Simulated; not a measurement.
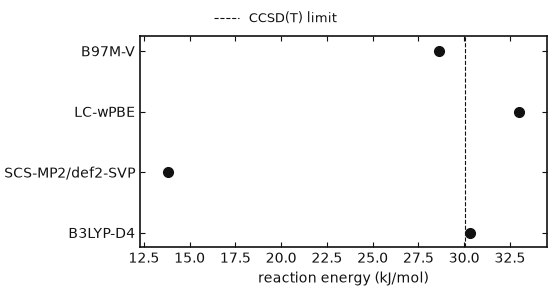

Electronic reaction energy of GeH₂BrCl ([Cl][GeH2][Br]) + SiH₃OF (O[SiH2]F) → GeSiH₄OClF (F[SiH2][O][GeH2][Cl]) + HBr (Br) (SMILES in brackets) at several levels (functionals in def2-TZVPP unless a basis is named), isolated molecules at PBE0-D4 triple-zeta geometries, minima by their frequencies, no zero-point or thermal terms. The line is frozen-core CCSD(T) at the basis limit (MP2 extrapolated from triple and quadruple zeta, plus CCSD(T) less MP2 in a smaller set). No dispersion term is added to LC-wPBE. The distance of SCS-MP2/def2-SVP to the limit includes basis error. The limit lies 4.5 kJ/mol from CCSD(T)/def2-TZVPP, so the line itself is uncertain by a part of that.

**Which level comes closest to the line (CCSD(T) limit), and which misses most?**

Closest B3LYP-D4 (30.3 kJ/mol), against 30.1 kJ/mol; farthest SCS-MP2/def2-SVP (13.8 kJ/mol).

**Give the values.**

```tsv
level	kJ/mol	less CCSD(T) limit
B97M-V	28.7	−1.4
LC-wPBE	33.0	2.9
SCS-MP2/def2-SVP	13.8	−16.2
B3LYP-D4	30.3	0.3
CCSD(T) limit	30.1	0.0
```

Caveats: no scalar relativity up to krypton; outer-core shells are correlated without core-valence functions, which makes the correlated values less sure; one conformer of each flexible molecule.
